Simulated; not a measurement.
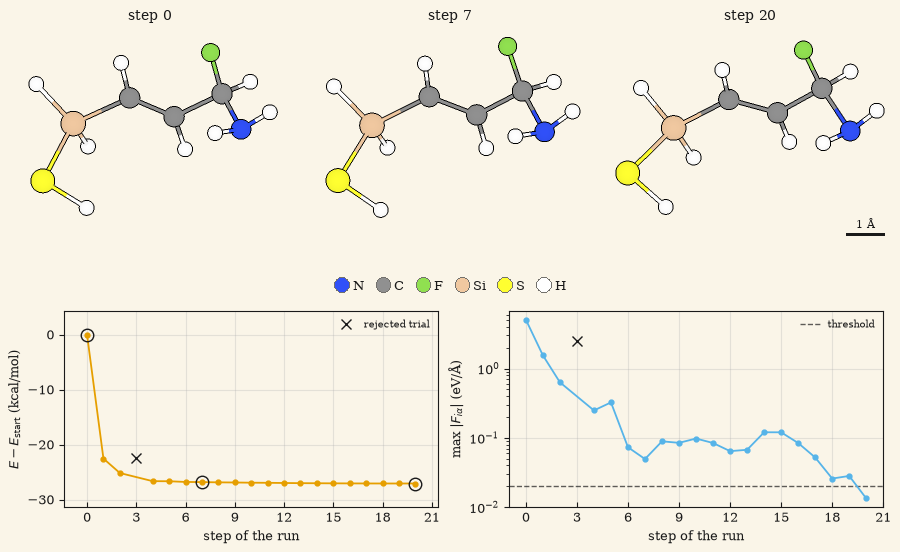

Frames of a relaxation of C3H8FNSSi, marked on the history of the run. A ball-and-stick model, seen at a tilt.

The run prepares the start of a later molecular dynamics calculation, from a guessed geometry.

All numbers below come from RKS PBE-D4/STO-3G. Set-up: no spin polarisation; force threshold 0.02 eV/Å; at most 40 steps.

### What happens along the run?

The largest move after the best rigid fit is that of an H atom, 0.58 Å. By element the largest moves are H 0.58 Å, S 0.45 Å, F 0.27 Å, N 0.27 Å, C 0.15 Å, Si 0.12 Å. Some distances before and after: C–N 1.387 → 1.541 Å, C–C 1.275 → 1.347 Å, C–F 1.346 → 1.415 Å, C–Si 1.817 → 1.867 Å. Among the angles between lasting bonds that change: Si–C–H 111.9° → 119.6°, N–C–F 106.1° → 113.3°, N–C–H 112.3° → 105.3°. Among other motions, groups turn about C–Si by about 25°. The energy falls by 27.1 kcal/mol in 19 accepted moves (20 points after the start). The largest force component goes from 5.1 to 0.013 eV/Å. The line search rejected the trial step at point 3 of the run, counted from 0. Cost: 46 s on 1 thread of Intel(R) Xeon(R) 6975P-C (Granite Rapids), with other jobs on the host, peak memory 0.19 GiB. From step 0 to 7: the F atom moves most (0.19 Å), energy −26.8 kcal/mol. From step 7 to 20: an H atom moves most (0.46 Å), energy −0.25 kcal/mol.

Limits of the set-up: STO-3G is a minimal basis, so the numbers are rough.
